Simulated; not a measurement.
# Molecular dynamics, with input and output: Si2PH9 (part 1 of 3)

Si2PH9, computed with RKS revPBE-D4/6-31G*.

It belongs to a series of runs on one base structure; here: dynamics from the highest image of the converged band. Figures and captions count atoms from 1; the log counts them from 0 in places.

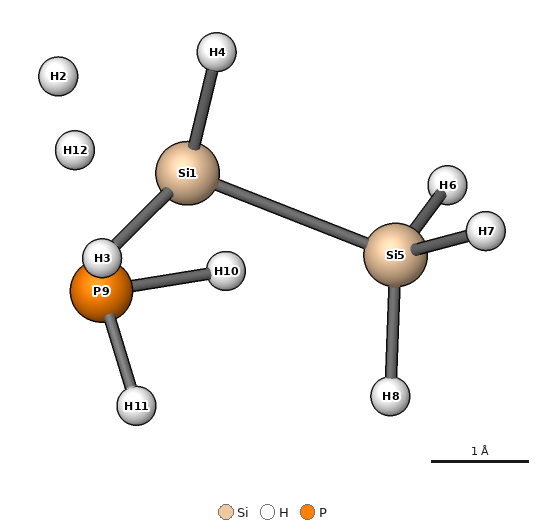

**Figure 1.** The input geometry (ball-and-stick view, seen at a tilt; atoms are numbered from 1 in the order of the input). Bond lengths as drawn: H–P 1.43 Å, H–Si 1.49 to 1.52 Å and Si–Si 2.37 Å.

## Input file
```yaml
crystal:
  periodic: [false, false, false]
  atoms:
    - { symbol: Si, position_ang: [-0.000479, -0.225701, 0.092963] }
    - { symbol: H, position_ang: [0.430383, 0.37875, 1.72171] }
    - { symbol: H, position_ang: [1.26118, 0.257458, -0.543139] }
    - { symbol: H, position_ang: [-0.990742, 0.925661, 0.150949] }
    - { symbol: Si, position_ang: [-1.198649, -1.89402, -1.093102] }
    - { symbol: H, position_ang: [-2.096337, -2.612092, -0.127735] }
    - { symbol: H, position_ang: [-2.06335, -1.266845, -2.157466] }
    - { symbol: H, position_ang: [-0.263815, -2.885954, -1.717276] }
    - { symbol: P, position_ang: [1.400313, -2.29896, 1.379694] }
    - { symbol: H, position_ang: [0.237889, -3.132728, 1.282804] }
    - { symbol: H, position_ang: [1.860614, -2.557105, 0.049064] }
    - { symbol: H, position_ang: [0.747795, -0.582064, 1.624836] }
basis:
  gaussian: { orbitals: "6-31G*" }
hamiltonian:
  xc: revpbe
  dispersion: d4
md:
  timestep: 0.5
  n_steps: 200
  ensemble: nve
  temperature: 100.0
  initial_velocities: maxwell_boltzmann
  seed: 9292
```

Machine: 1 thread of AMD EPYC (Zen 3), 24 GiB of memory available, shared host.

Command:
```bash
dft run input.yaml --threads 1 --pin off --max-ram 2048MiB --backend cpu --events-out ev --progress --plain --runs-dir out
```

## Log
```
Engine: dft, x86_64-unknown-linux-gnu
Functional definition: revPBE
  parameter kappa = 1.245
  parameter beta = 0.06672455060314922
  exchange = pbe_x(kappa = kappa, mu = beta*pi^2/3)
  correlation = pbe_c(beta = beta)
1034 factors; their error is unknown
mean field evaluation 1: about -25179.0833 eV, gradient 1.6e1 eV
mean field evaluation 2: about -25178.2535 eV, gradient 2.2e1 eV
mean field evaluation 4: about -25180.2150 eV, gradient 1.6e0 eV
mean field evaluation 8: about -25180.2257 eV, gradient 2.7e-2 eV
mean field evaluation 16: about -25180.1445 eV, gradient 1.6e-5 eV
mean field -25180.14445873 eV, -925.3532411436 hartree, gradient 1.6e-5 eV, S^2 0.000000; 0 other end points of the search recorded, 0 dependent functions left out
the calculation of the forces begins
reference -25180.14451039 eV, -925.3532430420 hartree; 26, 26 occupied and 49, 49 virtual orbitals, 1034 factors
md step     0: t =     0.00 fs  T =   100.0 K  F+E_penalty+E_count = -25180.94935987 eV  E_kin = 0.129260 eV  conserved = -25180.82009987 eV  (26 SCF iters)
these checks for a lower state are left out or cut short: starts, cluster_reference, orbital_swaps, neighbouring_geometries, increment
1034 factors; their error is unknown
mean field -25180.14083072 eV, -925.3531078166 hartree, gradient 9.1e-6 eV, S^2 0.000000; 0 other end points of the search recorded, 0 dependent functions left out
the calculation of the forces begins
reference -25180.14088243 eV, -925.3531097168 hartree; 26, 26 occupied and 49, 49 virtual orbitals, 1034 factors
md step     1: t =     0.50 fs  T =    98.6 K  F+E_penalty+E_count = -25180.94755873 eV  E_kin = 0.127479 eV  conserved = -25180.82007965 eV  (29 SCF iters, 3 dispersion substeps)
[... from here on the SCF iterations and repeated set-up lines of each step are left out, up to the last step ...]
md step     2: t =     1.00 fs  T =    94.7 K  F+E_penalty+E_count = -25180.94242863 eV  E_kin = 0.122394 eV  conserved = -25180.82003467 eV  (29 SCF iters, 3 dispersion substeps)
md step     3: t =     1.50 fs  T =    88.7 K  F+E_penalty+E_count = -25180.93462854 eV  E_kin = 0.114656 eV  conserved = -25180.81997283 eV  (29 SCF iters, 3 dispersion substeps)
md step     4: t =     2.00 fs  T =    81.4 K  F+E_penalty+E_count = -25180.92509698 eV  E_kin = 0.105195 eV  conserved = -25180.81990235 eV  (23 SCF iters, 3 dispersion substeps)
md step     5: t =     2.50 fs  T =    73.6 K  F+E_penalty+E_count = -25180.91491580 eV  E_kin = 0.095084 eV  conserved = -25180.81983218 eV  (23 SCF iters, 3 dispersion substeps)
md step     6: t =     3.00 fs  T =    66.1 K  F+E_penalty+E_count = -25180.90517204 eV  E_kin = 0.085402 eV  conserved = -25180.81976973 eV  (23 SCF iters, 3 dispersion substeps)
md step     7: t =     3.50 fs  T =    59.7 K  F+E_penalty+E_count = -25180.89683979 eV  E_kin = 0.077119 eV  conserved = -25180.81972083 eV  (23 SCF iters, 3 dispersion substeps)
md step     8: t =     4.00 fs  T =    54.9 K  F+E_penalty+E_count = -25180.89068974 eV  E_kin = 0.071001 eV  conserved = -25180.81968874 eV  (22 SCF iters, 3 dispersion substeps)
md step     9: t =     4.50 fs  T =    52.3 K  F+E_penalty+E_count = -25180.88723426 eV  E_kin = 0.067560 eV  conserved = -25180.81967429 eV  (23 SCF iters, 3 dispersion substeps)
md step    10: t =     5.00 fs  T =    51.9 K  F+E_penalty+E_count = -25180.88670931 eV  E_kin = 0.067033 eV  conserved = -25180.81967593 eV  (23 SCF iters, 3 dispersion substeps)
md step    11: t =     5.50 fs  T =    53.7 K  F+E_penalty+E_count = -25180.88909196 eV  E_kin = 0.069402 eV  conserved = -25180.81969026 eV  (23 SCF iters, 3 dispersion substeps)
md step    12: t =     6.00 fs  T =    57.6 K  F+E_penalty+E_count = -25180.89414671 eV  E_kin = 0.074434 eV  conserved = -25180.81971224 eV  (28 SCF iters, 3 dispersion substeps)
md step    13: t =     6.50 fs  T =    63.2 K  F+E_penalty+E_count = -25180.90148846 eV  E_kin = 0.081752 eV  conserved = -25180.81973686 eV  (28 SCF iters, 3 dispersion substeps)
md step    14: t =     7.00 fs  T =    70.3 K  F+E_penalty+E_count = -25180.91063628 eV  E_kin = 0.090876 eV  conserved = -25180.81976071 eV  (27 SCF iters, 3 dispersion substeps)
md step    15: t =     7.50 fs  T =    78.3 K  F+E_penalty+E_count = -25180.92101687 eV  E_kin = 0.101234 eV  conserved = -25180.81978295 eV  (28 SCF iters, 3 dispersion substeps)
md step    16: t =     8.00 fs  T =    86.7 K  F+E_penalty+E_count = -25180.93187300 eV  E_kin = 0.112066 eV  conserved = -25180.81980742 eV  (27 SCF iters, 3 dispersion substeps)
md step    17: t =     8.50 fs  T =    94.6 K  F+E_penalty+E_count = -25180.94212792 eV  E_kin = 0.122295 eV  conserved = -25180.81983271 eV  (28 SCF iters, 3 dispersion substeps)
md step    18: t =     9.00 fs  T =   101.4 K  F+E_penalty+E_count = -25180.95086880 eV  E_kin = 0.131044 eV  conserved = -25180.81982495 eV  (27 SCF iters, 3 dispersion substeps)
md step    19: t =     9.50 fs  T =   108.2 K  F+E_penalty+E_count = -25180.95961513 eV  E_kin = 0.139866 eV  conserved = -25180.81974951 eV  (27 SCF iters, 3 dispersion substeps)
md step    20: t =    10.00 fs  T =   118.6 K  F+E_penalty+E_count = -25180.97296787 eV  E_kin = 0.153259 eV  conserved = -25180.81970882 eV  (27 SCF iters, 3 dispersion substeps)
md step    21: t =    10.50 fs  T =   134.2 K  F+E_penalty+E_count = -25180.99324839 eV  E_kin = 0.173450 eV  conserved = -25180.81979824 eV  (27 SCF iters, 3 dispersion substeps)
md step    22: t =    11.00 fs  T =   153.5 K  F+E_penalty+E_count = -25181.01842556 eV  E_kin = 0.198442 eV  conserved = -25180.81998362 eV  (27 SCF iters, 3 dispersion substeps)
md step    23: t =    11.50 fs  T =   174.2 K  F+E_penalty+E_count = -25181.04529463 eV  E_kin = 0.225128 eV  conserved = -25180.82016700 eV  (27 SCF iters, 3 dispersion substeps)
md step    24: t =    12.00 fs  T =   194.7 K  F+E_penalty+E_count = -25181.07185792 eV  E_kin = 0.251679 eV  conserved = -25180.82017892 eV  (27 SCF iters, 3 dispersion substeps)
md step    25: t =    12.50 fs  T =   216.2 K  F+E_penalty+E_count = -25181.09937960 eV  E_kin = 0.279522 eV  conserved = -25180.81985776 eV  (27 SCF iters, 3 dispersion substeps)
md step    26: t =    13.00 fs  T =   243.5 K  F+E_penalty+E_count = -25181.13408777 eV  E_kin = 0.314799 eV  conserved = -25180.81928894 eV  (28 SCF iters, 3 dispersion substeps)
md step    27: t =    13.50 fs  T =   283.4 K  F+E_penalty+E_count = -25181.18528085 eV  E_kin = 0.366352 eV  conserved = -25180.81892844 eV  (28 SCF iters, 3 dispersion substeps)
md step    28: t =    14.00 fs  T =   339.8 K  F+E_penalty+E_count = -25181.25848583 eV  E_kin = 0.439257 eV  conserved = -25180.81922919 eV  (27 SCF iters, 3 dispersion substeps)
md step    29: t =    14.50 fs  T =   409.3 K  F+E_penalty+E_count = -25181.34915005 eV  E_kin = 0.529070 eV  conserved = -25180.82008027 eV  (27 SCF iters, 3 dispersion substeps)
md step    30: t =    15.00 fs  T =   482.4 K  F+E_penalty+E_count = -25181.44439226 eV  E_kin = 0.623501 eV  conserved = -25180.82089094 eV  (27 SCF iters, 3 dispersion substeps)
md step    31: t =    15.50 fs  T =   549.6 K  F+E_penalty+E_count = -25181.53161999 eV  E_kin = 0.710413 eV  conserved = -25180.82120732 eV  (27 SCF iters, 3 dispersion substeps)
md step    32: t =    16.00 fs  T =   607.0 K  F+E_penalty+E_count = -25181.60556500 eV  E_kin = 0.784553 eV  conserved = -25180.82101209 eV  (27 SCF iters, 3 dispersion substeps)
md step    33: t =    16.50 fs  T =   656.4 K  F+E_penalty+E_count = -25181.66907149 eV  E_kin = 0.848515 eV  conserved = -25180.82055667 eV  (27 SCF iters, 3 dispersion substeps)
md step    34: t =    17.00 fs  T =   703.4 K  F+E_penalty+E_count = -25181.72931178 eV  E_kin = 0.909199 eV  conserved = -25180.82011307 eV  (27 SCF iters, 3 dispersion substeps)
md step    35: t =    17.50 fs  T =   752.9 K  F+E_penalty+E_count = -25181.79297014 eV  E_kin = 0.973151 eV  conserved = -25180.81981942 eV  (27 SCF iters, 3 dispersion substeps)
md step    36: t =    18.00 fs  T =   807.8 K  F+E_penalty+E_count = -25181.86379871 eV  E_kin = 1.044119 eV  conserved = -25180.81968018 eV  (27 SCF iters, 3 dispersion substeps)
md step    37: t =    18.50 fs  T =   869.1 K  F+E_penalty+E_count = -25181.94310873 eV  E_kin = 1.123432 eV  conserved = -25180.81967719 eV  (27 SCF iters, 3 dispersion substeps)
md step    38: t =    19.00 fs  T =   936.8 K  F+E_penalty+E_count = -25182.03080760 eV  E_kin = 1.210938 eV  conserved = -25180.81986936 eV  (27 SCF iters, 3 dispersion substeps)
md step    39: t =    19.50 fs  T =  1008.9 K  F+E_penalty+E_count = -25182.12447316 eV  E_kin = 1.304081 eV  conserved = -25180.82039199 eV  (27 SCF iters, 3 dispersion substeps)
md step    40: t =    20.00 fs  T =  1079.4 K  F+E_penalty+E_count = -25182.21646040 eV  E_kin = 1.395261 eV  conserved = -25180.82119962 eV  (27 SCF iters, 3 dispersion substeps)
md step    41: t =    20.50 fs  T =  1139.4 K  F+E_penalty+E_count = -25182.29472233 eV  E_kin = 1.472843 eV  conserved = -25180.82187926 eV  (27 SCF iters, 3 dispersion substeps)
md step    42: t =    21.00 fs  T =  1182.3 K  F+E_penalty+E_count = -25182.35005413 eV  E_kin = 1.528267 eV  conserved = -25180.82178755 eV  (27 SCF iters, 3 dispersion substeps)
md step    43: t =    21.50 fs  T =  1210.7 K  F+E_penalty+E_count = -25182.38564800 eV  E_kin = 1.565012 eV  conserved = -25180.82063646 eV  (27 SCF iters, 3 dispersion substeps)
md step    44: t =    22.00 fs  T =  1238.3 K  F+E_penalty+E_count = -25182.41993151 eV  E_kin = 1.600653 eV  conserved = -25180.81927806 eV  (27 SCF iters, 3 dispersion substeps)
md step    45: t =    22.50 fs  T =  1279.5 K  F+E_penalty+E_count = -25182.47312401 eV  E_kin = 1.653937 eV  conserved = -25180.81918726 eV  (27 SCF iters, 3 dispersion substeps)
md step    46: t =    23.00 fs  T =  1335.3 K  F+E_penalty+E_count = -25182.54647689 eV  E_kin = 1.725971 eV  conserved = -25180.82050573 eV  (28 SCF iters, 3 dispersion substeps)
md step    47: t =    23.50 fs  T =  1391.5 K  F+E_penalty+E_count = -25182.62041267 eV  E_kin = 1.798595 eV  conserved = -25180.82181750 eV  (28 SCF iters, 3 dispersion substeps)
md step    48: t =    24.00 fs  T =  1433.0 K  F+E_penalty+E_count = -25182.67442547 eV  E_kin = 1.852352 eV  conserved = -25180.82207359 eV  (27 SCF iters, 3 dispersion substeps)
md step    49: t =    24.50 fs  T =  1455.8 K  F+E_penalty+E_count = -25182.70316054 eV  E_kin = 1.881747 eV  conserved = -25180.82141404 eV  (27 SCF iters, 3 dispersion substeps)
md step    50: t =    25.00 fs  T =  1466.2 K  F+E_penalty+E_count = -25182.71568887 eV  E_kin = 1.895210 eV  conserved = -25180.82047918 eV  (27 SCF iters, 3 dispersion substeps)
md step    51: t =    25.50 fs  T =  1474.7 K  F+E_penalty+E_count = -25182.72601824 eV  E_kin = 1.906259 eV  conserved = -25180.81975952 eV  (27 SCF iters, 3 dispersion substeps)
md step    52: t =    26.00 fs  T =  1489.5 K  F+E_penalty+E_count = -25182.74477204 eV  E_kin = 1.925369 eV  conserved = -25180.81940331 eV  (27 SCF iters, 3 dispersion substeps)
md step    53: t =    26.50 fs  T =  1514.4 K  F+E_penalty+E_count = -25182.77688898 eV  E_kin = 1.957518 eV  conserved = -25180.81937120 eV  (27 SCF iters, 3 dispersion substeps)
md step    54: t =    27.00 fs  T =  1549.8 K  F+E_penalty+E_count = -25182.82301754 eV  E_kin = 2.003315 eV  conserved = -25180.81970240 eV  (27 SCF iters, 3 dispersion substeps)
md step    55: t =    27.50 fs  T =  1592.3 K  F+E_penalty+E_count = -25182.87862985 eV  E_kin = 2.058176 eV  conserved = -25180.82045369 eV  (27 SCF iters, 3 dispersion substeps)
md step    56: t =    28.00 fs  T =  1633.1 K  F+E_penalty+E_count = -25182.93238243 eV  E_kin = 2.110976 eV  conserved = -25180.82140660 eV  (27 SCF iters, 3 dispersion substeps)
md step    57: t =    28.50 fs  T =  1661.8 K  F+E_penalty+E_count = -25182.96997425 eV  E_kin = 2.147989 eV  conserved = -25180.82198507 eV  (27 SCF iters, 3 dispersion substeps)
md step    58: t =    29.00 fs  T =  1672.8 K  F+E_penalty+E_count = -25182.98375331 eV  E_kin = 2.162230 eV  conserved = -25180.82152345 eV  (27 SCF iters, 3 dispersion substeps)
md step    59: t =    29.50 fs  T =  1672.7 K  F+E_penalty+E_count = -25182.98217043 eV  E_kin = 2.162120 eV  conserved = -25180.82005039 eV  (27 SCF iters, 3 dispersion substeps)
md step    60: t =    30.00 fs  T =  1678.0 K  F+E_penalty+E_count = -25182.98782391 eV  E_kin = 2.168938 eV  conserved = -25180.81888624 eV  (26 SCF iters, 3 dispersion substeps)
md step    61: t =    30.50 fs  T =  1700.8 K  F+E_penalty+E_count = -25183.01776307 eV  E_kin = 2.198395 eV  conserved = -25180.81936836 eV  (27 SCF iters, 3 dispersion substeps)
md step    62: t =    31.00 fs  T =  1736.0 K  F+E_penalty+E_count = -25183.06490754 eV  E_kin = 2.243969 eV  conserved = -25180.82093854 eV  (27 SCF iters, 3 dispersion substeps)
md step    63: t =    31.50 fs  T =  1766.8 K  F+E_penalty+E_count = -25183.10569682 eV  E_kin = 2.283712 eV  conserved = -25180.82198438 eV  (27 SCF iters, 3 dispersion substeps)
md step    64: t =    32.00 fs  T =  1780.4 K  F+E_penalty+E_count = -25183.12313688 eV  E_kin = 2.301286 eV  conserved = -25180.82185111 eV  (27 SCF iters, 3 dispersion substeps)
md step    65: t =    32.50 fs  T =  1776.8 K  F+E_penalty+E_count = -25183.11765931 eV  E_kin = 2.296672 eV  conserved = -25180.82098771 eV  (27 SCF iters, 3 dispersion substeps)
md step    66: t =    33.00 fs  T =  1765.1 K  F+E_penalty+E_count = -25183.10162152 eV  E_kin = 2.281568 eV  conserved = -25180.82005374 eV  (27 SCF iters, 3 dispersion substeps)
md step    67: t =    33.50 fs  T =  1755.9 K  F+E_penalty+E_count = -25183.08915778 eV  E_kin = 2.269721 eV  conserved = -25180.81943659 eV  (27 SCF iters, 3 dispersion substeps)
md step    68: t =    34.00 fs  T =  1756.4 K  F+E_penalty+E_count = -25183.08958349 eV  E_kin = 2.270353 eV  conserved = -25180.81923017 eV  (27 SCF iters, 3 dispersion substeps)
md step    69: t =    34.50 fs  T =  1769.0 K  F+E_penalty+E_count = -25183.10600684 eV  E_kin = 2.286574 eV  conserved = -25180.81943281 eV  (27 SCF iters, 3 dispersion substeps)
md step    70: t =    35.00 fs  T =  1791.3 K  F+E_penalty+E_count = -25183.13553636 eV  E_kin = 2.315478 eV  conserved = -25180.82005806 eV  (27 SCF iters, 3 dispersion substeps)
md step    71: t =    35.50 fs  T =  1816.3 K  F+E_penalty+E_count = -25183.16871378 eV  E_kin = 2.347732 eV  conserved = -25180.82098157 eV  (27 SCF iters, 3 dispersion substeps)
md step    72: t =    36.00 fs  T =  1833.4 K  F+E_penalty+E_count = -25183.19157003 eV  E_kin = 2.369798 eV  conserved = -25180.82177217 eV  (27 SCF iters, 3 dispersion substeps)
md step    73: t =    36.50 fs  T =  1834.5 K  F+E_penalty+E_count = -25183.19297081 eV  E_kin = 2.371211 eV  conserved = -25180.82175942 eV  (27 SCF iters, 3 dispersion substeps)
md step    74: t =    37.00 fs  T =  1821.2 K  F+E_penalty+E_count = -25183.17472350 eV  E_kin = 2.354140 eV  conserved = -25180.82058308 eV  (27 SCF iters, 3 dispersion substeps)
md step    75: t =    37.50 fs  T =  1807.7 K  F+E_penalty+E_count = -25183.15563264 eV  E_kin = 2.336574 eV  conserved = -25180.81905861 eV  (27 SCF iters, 3 dispersion substeps)
md step    76: t =    38.00 fs  T =  1810.0 K  F+E_penalty+E_count = -25183.15841929 eV  E_kin = 2.339620 eV  conserved = -25180.81879942 eV  (27 SCF iters, 3 dispersion substeps)
md step    77: t =    38.50 fs  T =  1831.0 K  F+E_penalty+E_count = -25183.18685069 eV  E_kin = 2.366729 eV  conserved = -25180.82012122 eV  (27 SCF iters, 3 dispersion substeps)
md step    78: t =    39.00 fs  T =  1856.6 K  F+E_penalty+E_count = -25183.22142459 eV  E_kin = 2.399865 eV  conserved = -25180.82155970 eV  (27 SCF iters, 3 dispersion substeps)
md step    79: t =    39.50 fs  T =  1870.6 K  F+E_penalty+E_count = -25183.23980916 eV  E_kin = 2.417896 eV  conserved = -25180.82191299 eV  (27 SCF iters, 3 dispersion substeps)
md step    80: t =    40.00 fs  T =  1867.4 K  F+E_penalty+E_count = -25183.23505418 eV  E_kin = 2.413791 eV  conserved = -25180.82126308 eV  (27 SCF iters, 3 dispersion substeps)
md step    81: t =    40.50 fs  T =  1853.3 K  F+E_penalty+E_count = -25183.21582578 eV  E_kin = 2.395550 eV  conserved = -25180.82027550 eV  (27 SCF iters, 3 dispersion substeps)
md step    82: t =    41.00 fs  T =  1839.2 K  F+E_penalty+E_count = -25183.19686898 eV  E_kin = 2.377392 eV  conserved = -25180.81947657 eV  (27 SCF iters, 3 dispersion substeps)
md step    83: t =    41.50 fs  T =  1834.6 K  F+E_penalty+E_count = -25183.19043938 eV  E_kin = 2.371351 eV  conserved = -25180.81908871 eV  (27 SCF iters, 3 dispersion substeps)
md step    84: t =    42.00 fs  T =  1843.8 K  F+E_penalty+E_count = -25183.20248386 eV  E_kin = 2.383334 eV  conserved = -25180.81915009 eV  (27 SCF iters, 3 dispersion substeps)
md step    85: t =    42.50 fs  T =  1866.4 K  F+E_penalty+E_count = -25183.23211867 eV  E_kin = 2.412454 eV  conserved = -25180.81966487 eV  (27 SCF iters, 3 dispersion substeps)
```

Run time: the revPBE-D4/6-31G* dynamics run behind this (12 atoms in its input) took 6.9 min of wall time on one thread of AMD EPYC 7B13 (Zen 3). The machine was shared, so the time is rough. The program was a development build.
